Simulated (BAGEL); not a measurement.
# ROHF/6-31G(d) (density fitting with qzvpp-jkfit, spherical functions) run of AlHSCl (SMILES [SH][Al][Cl])

Aim: the vertical doublet–quartet gap of AlHSCl at ROHF/6-31G* (density fitting with qzvpp-jkfit, spherical functions), from 2 runs. 

The calculation is run with BAGEL 1.2.2.

## Step 1: Starting point

The species is AlHSCl (4 atoms), meant as a doublet with charge 0. As SMILES, `[SH][Al][Cl]`. Geometry: relaxed at PBE0-D4/def2-TZVP.

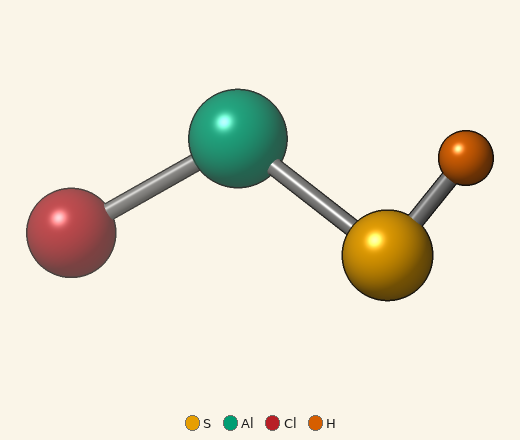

Viewed from a chosen angle; sulfur amber, aluminium teal, chlorine red, hydrogen orange.

## Step 2: The energy at ROHF/6-31G(d) (density fitting with qzvpp-jkfit, spherical functions)

Input file calc.json:

```json
{ "bagel": [

{
  "title": "molecule",
  "basis": "6-31gs.json",
  "df_basis": "qzvpp-jkfit",
  "angstrom": true,
  "geometry": [
    { "atom": "S", "xyz": [    0.439800,    0.984900,   -0.744700 ] },
    { "atom": "Al", "xyz": [   -0.394100,   -0.525900,    0.609100 ] },
    { "atom": "Cl", "xyz": [    0.226200,   -2.507400,    0.251000 ] },
    { "atom": "H", "xyz": [   -0.216400,    1.988100,   -0.135600 ] }
  ]
},
{ "title": "rohf", "nopen": 1 },
{ "title": "print", "file": "orbitals.molden", "orbitals": true }

]}
```

The basis set 6-31G* is read from a file made from the Basis Set Exchange's data (not shown).

Started as:

```console
$ BAGEL_NUM_THREADS=1 BAGEL calc.json > calc.out
```

Output:

```text
* using 1 threads per process

  ===============================================================
  ===============================================================

  *** Geometry ***

  { "atom" : "S", "xyz" : [      0.831102,      1.861191,     -1.407279 ] },
  { "atom" : "Al", "xyz" : [     -0.744741,     -0.993807,      1.151032 ] },
  { "atom" : "Cl", "xyz" : [      0.427456,     -4.738299,      0.474321 ] },
  { "atom" : "H", "xyz" : [     -0.408937,      3.756965,     -0.256247 ] },

  Number of auxiliary basis functions:      402

  Since a DF basis is specified, we compute 2- and 3-index integrals:
    o Being stored without compression. Storage requirement is 0.010 GB

  Number of basis functions:       56
  Number of electrons      :       47

    * METHOD: MOLECULE                             0.14

  *** Open-shell HF ***

  === Nuclear Repulsion ===
   156.1548843395

      * DIIS with orbital gradients will be used.

  === ROHF iteration (6-31gs.json) ===
      0      -1099.49460093          0.01843484           0.06
      1      -1099.55219908          0.00726124           0.06
      2      -1099.56336865          0.00308684           0.06
      3      -1099.56611809          0.00134027           0.06
      4      -1099.56726547          0.00033744           0.06
      5      -1099.56746449          0.00009961           0.06
      6      -1099.56749403          0.00002078           0.06
      7      -1099.56749965          0.00000725           0.06
      8      -1099.56750099          0.00000201           0.06
      9      -1099.56750125          0.00000065           0.06
     10      -1099.56750131          0.00000024           0.06
     11      -1099.56750131          0.00000007           0.06
     12      -1099.56750131          0.00000003           0.06
     13      -1099.56750131          0.00000001           0.06
     14      -1099.56750131          0.00000000           0.06
    * SCF iteration converged.

    * S^2 (ROHF) is 0.7500

    * Permanent dipole moment:
           (    0.681267,    -0.654551,    -0.711661) a.u.

    * METHOD: ROHF                                 0.97

    * METHOD: PRINT                                0.01

  ===============================================================
```

Wall time 1.3 s (1 thread of Arm Neoverse V1, shared host).

## Step 3: The quartet at the same level

Input file calc.json:

```json
{ "bagel": [

{
  "title": "molecule",
  "basis": "6-31gs.json",
  "df_basis": "qzvpp-jkfit",
  "angstrom": true,
  "geometry": [
    { "atom": "S", "xyz": [       0.439800,       0.984900,      -0.744700 ] },
    { "atom": "Al", "xyz": [      -0.394100,      -0.525900,       0.609100 ] },
    { "atom": "Cl", "xyz": [       0.226200,      -2.507400,       0.251000 ] },
    { "atom": "H", "xyz": [      -0.216400,       1.988100,      -0.135600 ] }
  ]
},

{ "title": "rohf", "nopen": 3 },

{ "title": "print", "file": "orbitals.molden", "orbitals": true }

]}
```

The basis set 6-31G* is read from a file made from the Basis Set Exchange's data (not shown).

Started as:

```console
$ BAGEL_NUM_THREADS=1 BAGEL calc.json > calc.out
```

Output:

```text
* using 1 threads per process

  ===============================================================
  ===============================================================

  *** Geometry ***

  { "atom" : "S", "xyz" : [      0.831102,      1.861191,     -1.407279 ] },
  { "atom" : "Al", "xyz" : [     -0.744741,     -0.993807,      1.151032 ] },
  { "atom" : "Cl", "xyz" : [      0.427456,     -4.738299,      0.474321 ] },
  { "atom" : "H", "xyz" : [     -0.408937,      3.756965,     -0.256247 ] },

  Number of auxiliary basis functions:      402

  Since a DF basis is specified, we compute 2- and 3-index integrals:
    o Being stored without compression. Storage requirement is 0.010 GB

  Number of basis functions:       56
  Number of electrons      :       47

    * METHOD: MOLECULE                             0.14

  *** Open-shell HF ***

  === Nuclear Repulsion ===
   156.1548843395

      * DIIS with orbital gradients will be used.

  === ROHF iteration (6-31gs.json) ===
      0      -1099.30033109          0.02206827           0.06
      1      -1099.39260147          0.00770861           0.06
      2      -1099.40732632          0.00283735           0.06
      3      -1099.41010936          0.00120751           0.06
      4      -1099.41090069          0.00021738           0.06
      5      -1099.41100194          0.00007062           0.06
      6      -1099.41101188          0.00001481           0.06
      7      -1099.41101372          0.00000497           0.06
      8      -1099.41101422          0.00000147           0.06
      9      -1099.41101432          0.00000048           0.06
     10      -1099.41101436          0.00000018           0.06
     11      -1099.41101436          0.00000007           0.06
     12      -1099.41101437          0.00000004           0.06
     13      -1099.41101437          0.00000003           0.06
     14      -1099.41101437          0.00000002           0.06
     15      -1099.41101437          0.00000001           0.06
     16      -1099.41101437          0.00000001           0.06
    * SCF iteration converged.

    * S^2 (ROHF) is 3.7500

    * Permanent dipole moment:
           (   -0.223454,    -2.489000,     0.797637) a.u.

    * METHOD: ROHF                                 1.11

    * METHOD: PRINT                                0.01

  ===============================================================
```

Run time: 1.4 s. Hardware: 1 thread of Arm Neoverse V1, shared host.

## Step 4: Summary of results

At ROHF/6-31G* (density fitting with qzvpp-jkfit, spherical functions):

```
                                        quantity           value
                           doublet: total energy  -1099.56750 Eh
                          doublet: dipole moment          3.01 D
                                   doublet: ⟨S²⟩           0.750
                           quartet: total energy  -1099.41101 Eh
                          quartet: dipole moment          6.67 D
                                   quartet: ⟨S²⟩           3.750
vertical energy of the quartet above the doublet        4.258 eV
```

At this shape the quartet lies 4.26 eV (98 kcal/mol) above the doublet.
